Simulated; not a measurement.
## Electronic structure of CH$_{6}$AlFO$_{3}$ in real space

```yaml
atoms:
  - { symbol: Al, position_ang: [-0.0488, 1.0862, -0.5032] }
  - { symbol: O, position_ang: [0.7615, -0.3461, 0.5898] }
  - { symbol: C, position_ang: [0.0616, -1.5837, 0.8533] }
  - { symbol: O, position_ang: [-1.6691, 0.4863, -0.4305] }
  - { symbol: O, position_ang: [0.6954, 1.2126, -2.0545] }
  - { symbol: H, position_ang: [0.8960, 0.1742, 1.4129] }
  - { symbol: F, position_ang: [0.4444, 2.1798, 0.7158] }
  - { symbol: H, position_ang: [0.5841, -2.1385, 1.6564] }
  - { symbol: H, position_ang: [-0.9972, -1.3847, 1.1082] }
  - { symbol: H, position_ang: [0.1004, -2.1718, -0.0812] }
  - { symbol: H, position_ang: [-2.3148, 0.7209, -1.1125] }
  - { symbol: H, position_ang: [1.4863, 1.7648, -2.1546] }
```

Level of theory: RKS PBE-D4/def2-SVP.

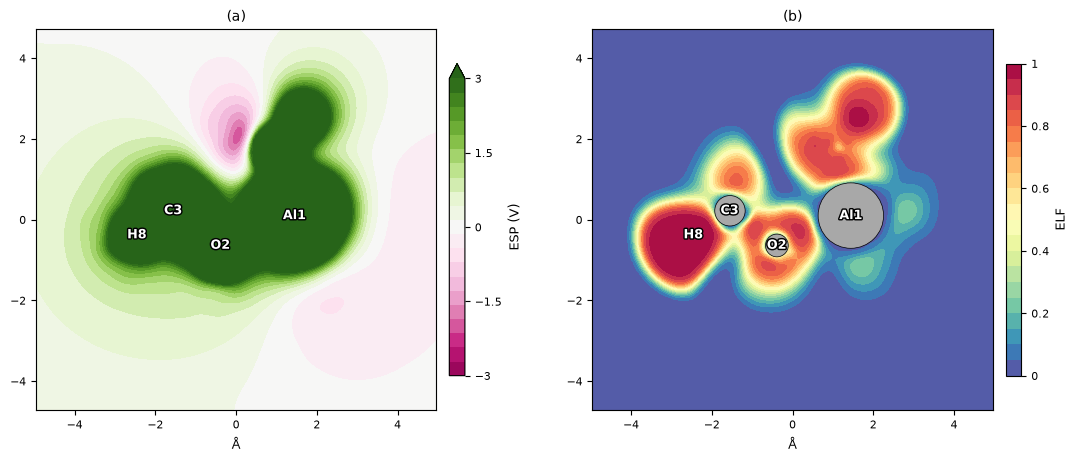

Figure 1. (a) electrostatic potential; (b) ELF on the plane of atoms Al1, O2 and C3. Grey discs cover the atomic cores in the ELF map.

Q: What does the map show?

A:
- The section cuts through Al, O, C and H sites.
- C–O (1.45 Å): the ELF peaks at about 0.90 between the atoms: a shared but strongly polarised pair.
- Al–O (1.98 Å): the ELF peaks at about 0.90 in the valence shell of O, 0.6 Å from its nucleus, and is about 0.50 at the midpoint.
- C–H (1.11 Å): the ELF climbs to about 1 towards the hydrogen, as it does in any bond to H; an ordinary covalent bond to hydrogen.
- The ELF also peaks beside O4, away from the bonds: lone-pair regions.
- In this plane, outside the dense part of the molecule, the potential is most negative (−2.0 V) near O4, which lies off the plane.

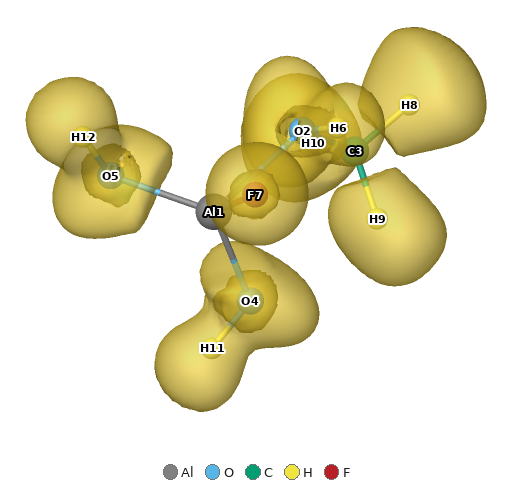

Figure 2. Isosurface of the ELF at 0.75 (yellow), seen at a tilt. Core shells and regions of very low density are left out.

Q: Identify the bonds, lone pairs and shells in this picture.

A: The ELF exceeds this value in three regions around hydrogen nuclei, one region wrapped around F (its valence shell) and three joined regions spread over several atoms (H, O), in which their bonds and any lone pairs are merged. Profiles from the grid: Al–F (1.71 Å): the ELF peaks at about 0.85 in the valence shell of F, 0.6 Å from its nucleus, and is about 0.30 at the midpoint.

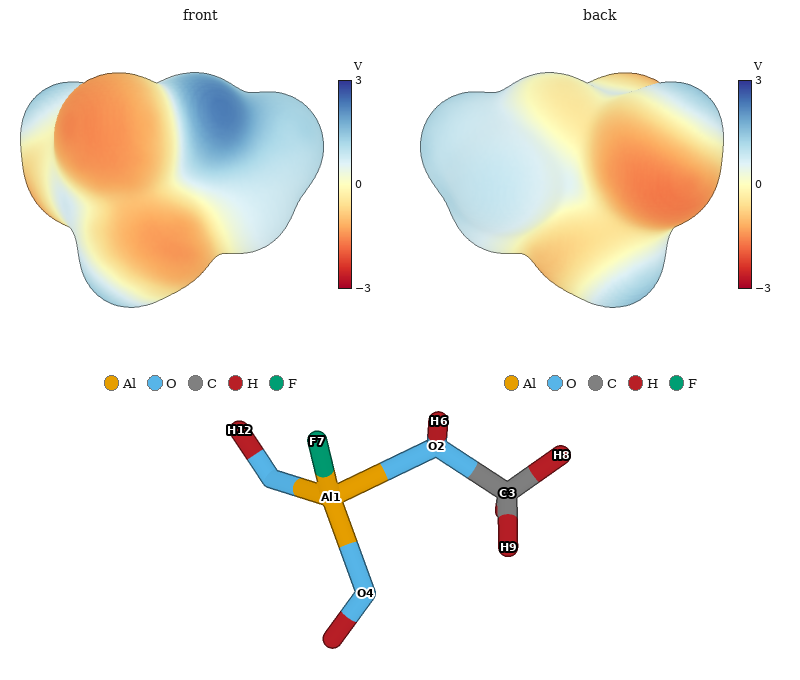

Figure 3. The electrostatic potential painted on the density surface at 0.001 e/bohr³, seen from the front and from behind; red is negative and blue positive. The bare structure is drawn below in the same view.

Q: Describe the electrostatic potential map.

A: The most negative region (about −1.7 V, or −39 kcal/mol for a unit charge) lies over O5, the most positive (about +2.3 V, or +53 kcal/mol for a unit charge) over H6. O5 is a likely acceptor of a hydrogen bond.

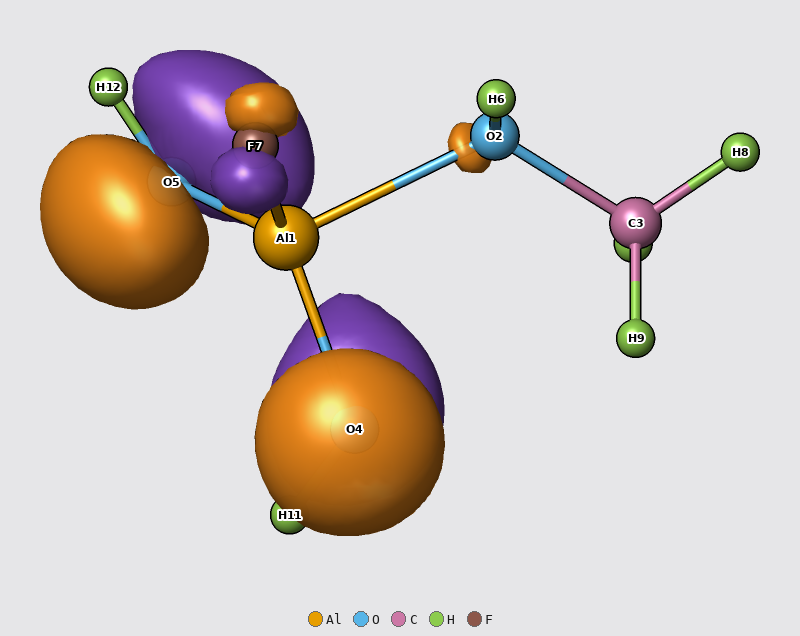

Figure 4. The HOMO−1 at ±0.15 Å⁻³ᐟ² (orange and purple are the two phases), seen across its widest extent.

Q: Describe this orbital and give its energy.

A: By Hirshfeld shares it lies mainly on O5 (about 40 %) and O4 (about 40 %); largely a combination of lone pairs on O5 and O4. Its energy is −6.39 eV.

The PBE-D4/def2-SVP relaxation behind this (12 atoms in its input) took 48 s (wall time) on 2 threads of Arm Neoverse V1, with a peak memory of 0.16 GiB. Command: `dft run input.yaml --threads 2 --pin off --max-ram 3072MiB --backend cpu --events-out ev --progress --plain --runs-dir out`. The host was shared, and the program was a development build.
